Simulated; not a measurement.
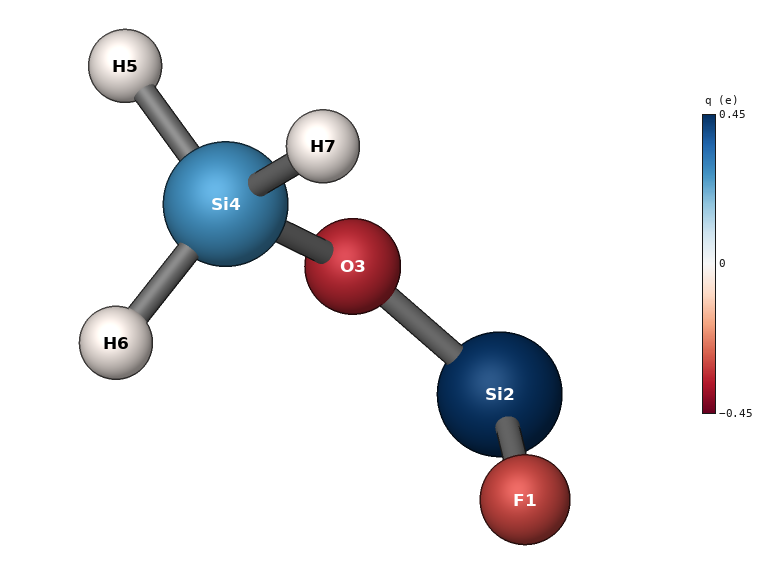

Atoms are coloured by their Mulliken charges. Computed geometry: PBE0-D4/def2-TZVP optimisation. No frequency run is at hand to confirm it as a minimum. Level of theory: RKS PBE0-D4/def2-TZVP.

List the Mulliken charges.

```json
{"atom": "F1", "value (e)": "−0.30"}
{"atom": "Si2", "value (e)": "0.44"}
{"atom": "O3", "value (e)": "−0.34"}
{"atom": "Si4", "value (e)": "0.27"}
{"atom": "H5", "value (e)": "−0.02"}
{"atom": "H6", "value (e)": "−0.02"}
{"atom": "H7", "value (e)": "−0.02"}
```

Mulliken values depend strongly on the basis set and can even reverse the polarity of a bond.

Cost: the PBE0-D4/def2-TZVP relaxation behind this (7 atoms in its input) took 1.7 min (wall time) on 2 threads of Arm Neoverse V2. The host was shared with other jobs. The program was a development build.
